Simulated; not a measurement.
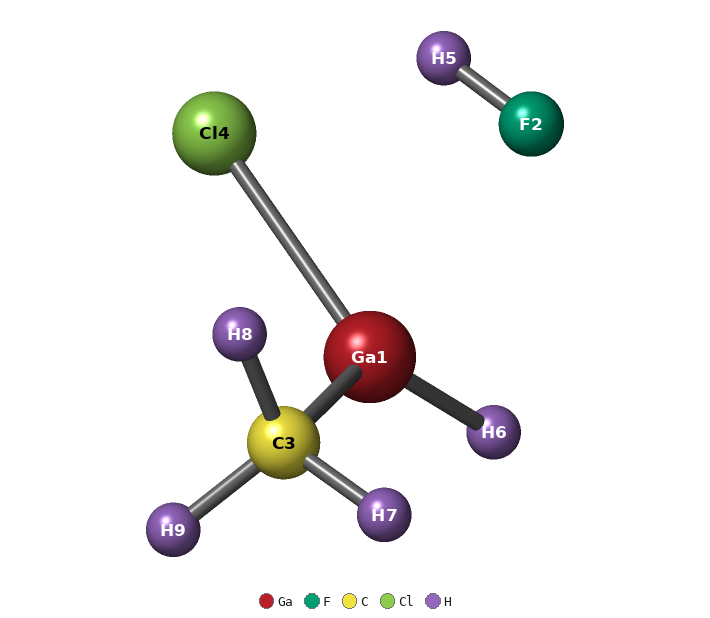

Harmonic vibrations computed with RKS PBE0-D4/def2-TZVP at a stationary point of the same level.

**Is this a minimum or a saddle point?**

A minimum: no imaginary frequency, and the lowest mode lies at 57 cm⁻¹.

**List the wavenumbers.**

21 modes: 57, 110, 142, 171, 182, 360, 493, 549, 592, 600, 732, 758, 794, 1233, 1446, 1447, 2025, 3059, 3144, 3161, 3549 cm⁻¹.

Timing: the PBE0-D4/def2-TZVP vibrational analysis behind this (9 atoms in its input) took 97 s of wall time on 4 threads of Arm Neoverse V2. The host was shared, so the time is rough. The program was a development build.
